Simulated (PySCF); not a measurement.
Run report: C₃H₃NO, NMR shielding calculation

System: C₃H₃NO.
Method: GIAO PBE0/pcSseg-1 NMR shielding, non-relativistic, gas phase (PySCF 2.14.0).

The geometry comes from this level: GFN2-xTB, MD frame at 900 fs, 220 K. Figures and captions count atoms from 1; the log counts them from 0 in places.

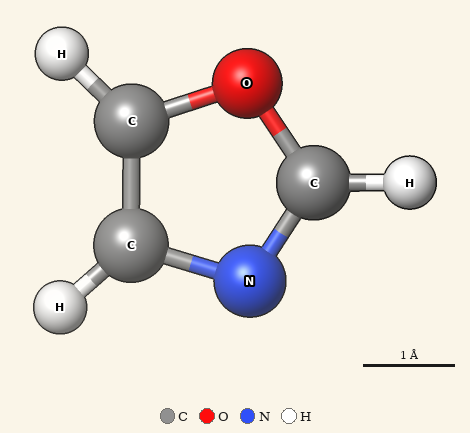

*The structure (ball-and-stick view, seen on its broad side).*

Input
```
{"job": {"kind": "nmr", "xc": "PBE0", "basis": "pcSseg-1", "pop": false}, "charge": 0, "multiplicity": 1}
C     -0.429718    -0.812921     1.257548
C      0.226886     0.286937     0.778759
O      0.323717     0.178783    -0.557317
C     -0.226103    -0.978019    -0.860983
N     -0.737635    -1.584846     0.169086
H     -0.680342    -1.102700     2.224693
H      0.623835     1.167206     1.238408
H     -0.227938    -1.385693    -1.848816
```

The first line tells a small driver script what to run in PySCF; the rest is the geometry in Å.

Launch command:
```bash
OMP_NUM_THREADS=1 python <driver script> task.json out
```

Log
```
coarse grid: 7272 points
cycle   1  E = -245.6857474900  dE =  1.110e+00  |g| = 4.331e-01  |ddm| = 2.639e+00
cycle   2  E = -245.6527501898  dE =  3.300e-02  |g| = 6.046e-01  |ddm| = 6.914e-01
cycle   3  E = -245.7244759718  dE = -7.173e-02  |g| = 7.103e-02  |ddm| = 3.954e-01
cycle   4  E = -245.7250117713  dE = -5.358e-04  |g| = 5.050e-02  |ddm| = 6.985e-02
cycle   5  E = -245.7255045915  dE = -4.928e-04  |g| = 8.199e-03  |ddm| = 3.495e-02
cycle   6  E = -245.7255165143  dE = -1.192e-05  |g| = 2.991e-03  |ddm| = 7.482e-03
cycle   7  E = -245.7255185322  dE = -2.018e-06  |g| = 7.569e-04  |ddm| = 2.514e-03
final grid: 71944 points
cycle   8  E = -245.7637640371  dE = -1.549e-05  |g| = 9.537e-03  |ddm| = 1.840e-02
cycle   9  E = -245.7637302697  dE =  3.377e-05  |g| = 1.644e-02  |ddm| = 1.444e-02
cycle  10  E = -245.7637800652  dE = -4.980e-05  |g| = 1.899e-03  |ddm| = 1.006e-02
cycle  11  E = -245.7637808989  dE = -8.336e-07  |g| = 3.376e-04  |ddm| = 1.496e-03
cycle  12  E = -245.7637809193  dE = -2.039e-08  |g| = 1.038e-04  |ddm| = 2.653e-04
cycle  13  E = -245.7637809216  dE = -2.335e-09  |g| = 1.719e-05  |ddm| = 8.557e-05
cycle  14  E = -245.7637809216  dE = -4.559e-11  |g| = 7.781e-06  |ddm| = 1.336e-05
```

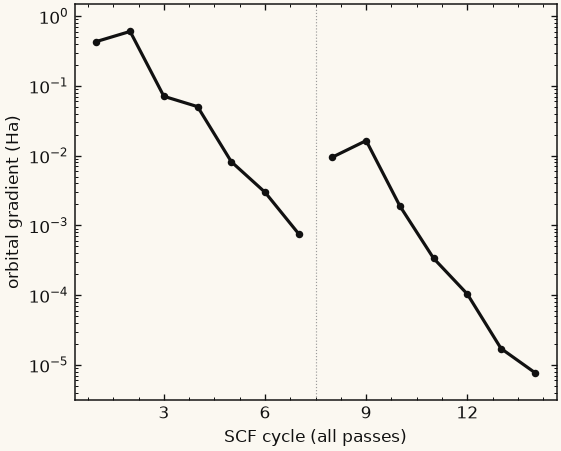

*Convergence of the self-consistent field: orbital gradient against the SCF cycle. The dotted line marks the change from a coarse to the final integration grid.*

The first 7 cycles use a coarse grid, the final grid takes over at cycle 8, and the field converges after 14 cycles in all.

```
converged SCF energy = -245.7637809216

GIAO shielding tensors (ppm)
atom      isotropic    diamagn.    paramagn.     s11        s22        s33       span
  0 C       50.319     255.125    -204.806    -41.628     55.177    137.407    179.034
  1 C       42.869     253.635    -210.766    -41.091     52.639    117.058    158.148
  2 O       20.507     395.897    -375.390   -136.489    -47.565    245.575    382.064
  3 C       32.506     253.145    -220.639    -48.280     52.357     93.440    141.720
  4 N      -44.348     329.915    -374.263   -259.540   -115.218    241.714    501.254
  5 H       24.409      31.863      -7.454     22.803     23.830     26.595      3.792
  6 H       23.990      30.821      -6.831     21.896     24.563     25.510      3.614
  7 H       23.693      29.266      -5.573     20.062     25.034     25.984      5.922
```

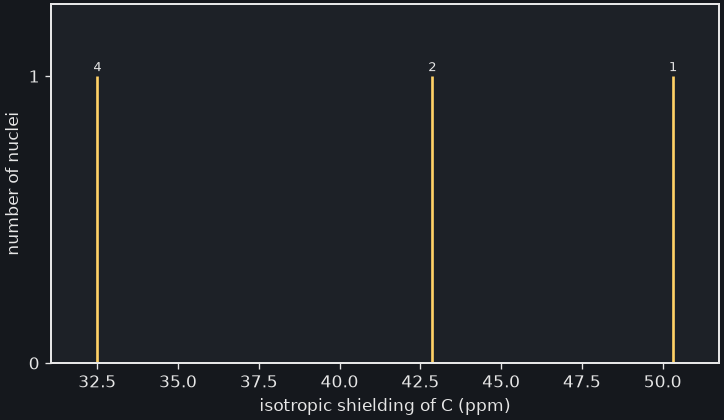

*Isotropic shieldings of the carbon nuclei in this fixed geometry, labelled by atom number; shielding grows to the right, so chemical shift grows to the left.*

The least shielded is C4 (32.5 ppm), the most shielded C1 (50.3 ppm).

Summary

```csv
quantity,value
outcome,converged
total energy,−245.763781 hartree
HOMO,−7.34 eV
LUMO,−0.10 eV
dipole moment,1.63 D
"isotropic shielding, C",32.5 to 50.3 ppm
"isotropic shielding, O",20.5 ppm
"isotropic shielding, N",−44.3 ppm
"isotropic shielding, H",23.7 to 24.4 ppm
hardware,"1 CPU thread, shared host"
wall time,3.3 s
peak memory,0.49 GiB
```

Hardware: one thread of Intel Xeon 6985P-C. The machine was shared with other jobs.
